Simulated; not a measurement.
# C3H10O2SSi: what the fields show

```yaml
atoms:
  - { symbol: C, position_ang: [0.3985, 0.9729, 2.7699] }
  - { symbol: C, position_ang: [0.9985, 0.5652, 1.4235] }
  - { symbol: C, position_ang: [0.1952, -0.5337, 0.7064] }
  - { symbol: O, position_ang: [2.5472, -1.5759, -0.8164] }
  - { symbol: O, position_ang: [0.9679, 0.3273, -1.8677] }
  - { symbol: S, position_ang: [-0.1300, -2.7153, -1.8135] }
  - { symbol: Si, position_ang: [0.9538, -1.0533, -0.9260] }
  - { symbol: H, position_ang: [0.9990, 1.7650, 3.2619] }
  - { symbol: H, position_ang: [-0.6343, 1.3616, 2.6485] }
  - { symbol: H, position_ang: [0.3458, 0.1099, 3.4666] }
  - { symbol: H, position_ang: [2.0436, 0.2132, 1.5657] }
  - { symbol: H, position_ang: [1.0717, 1.4506, 0.7565] }
  - { symbol: H, position_ang: [-0.8465, -0.1921, 0.5127] }
  - { symbol: H, position_ang: [0.1024, -1.4380, 1.3480] }
  - { symbol: H, position_ang: [2.6605, -2.4857, -0.4911] }
  - { symbol: H, position_ang: [1.3685, 0.2094, -2.7472] }
  - { symbol: H, position_ang: [-1.3475, -2.2158, -1.4611] }
```

Geometry: PBE-D3(BJ)/def2-SVP.

The calculation used isolated molecule in a Gaussian basis; Kohn-Sham density functional theory, functional PBE0.

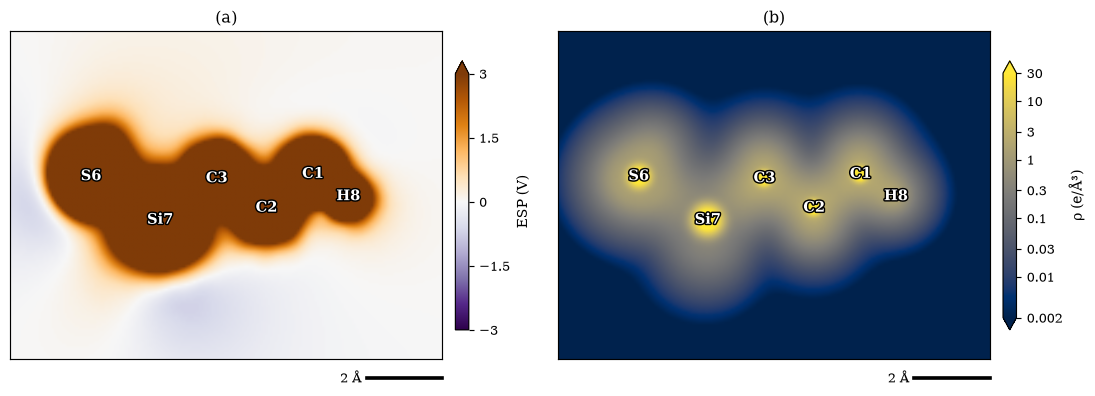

Figure 1. (a) molecular electrostatic potential; (b) total electron density on the plane of atoms C2, C1 and H8.

> Interpret the plot.

The plane passes through C, S, Si and H nuclei.
C–C (1.53 Å): ρ is about 1.6 e/Å³ halfway.
C–Si (1.87 Å): the density is about 1 e/Å³ at the midpoint.
Si–S (2.17 Å): the density is about 0.79 e/Å³ at the midpoint.
C–H (1.11 Å): ρ is about 1.9 e/Å³ halfway.
In this plane, outside the dense part of the molecule, the potential is most negative (−0.7 V) near O4, which lies off the plane.

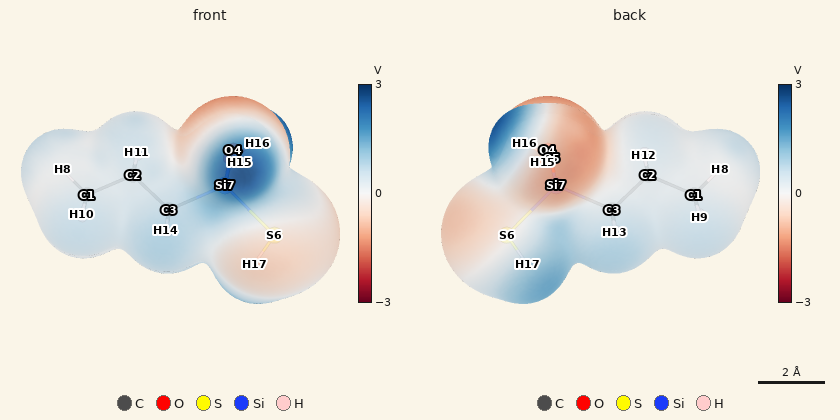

Figure 2. The molecular electrostatic potential painted on the density surface at 0.002 e/bohr³, seen from the front and from behind; red is negative and blue positive.

> Which sites attract a positive test charge, and which a negative one?

A positive charge is drawn to the negative regions and a negative charge to the positive ones. The most negative region (about −1.3 V, or −30 kcal/mol for a unit charge) lies over O4 and O5, the most positive (about +2.5 V, or +58 kcal/mol for a unit charge) over H15 and H16.

> What dipole moment does the calculation give?

Its dipole moment is 1.06 D.

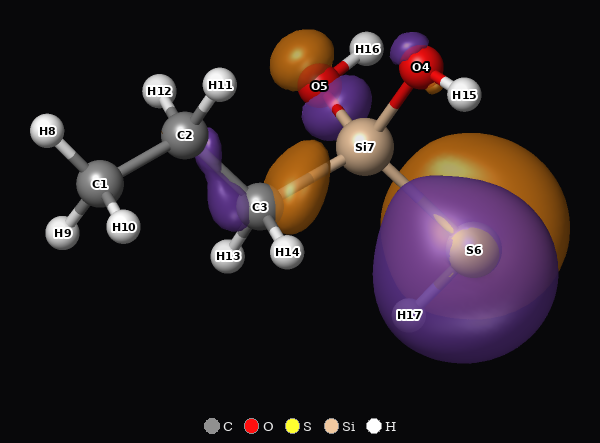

Figure 3. The HOMO at ±0.1 Å⁻³ᐟ² (orange and purple are the two phases), seen at a tilt.

> Describe this orbital and give its energy.

By Hirshfeld shares it lies mainly on S6 (about 80 %); largely a lone pair of S6. Its energy is −7.56 eV.

Cost: the run behind this (17 atoms in its input) needed 8.7 s on 4 threads of Arm Neoverse V1. Command: `dft run input.yaml --threads 4 --pin off --max-ram 7830MiB --events-out events.jsonl --progress --plain --runs-dir runs`. The host was shared, and the program was a development build.
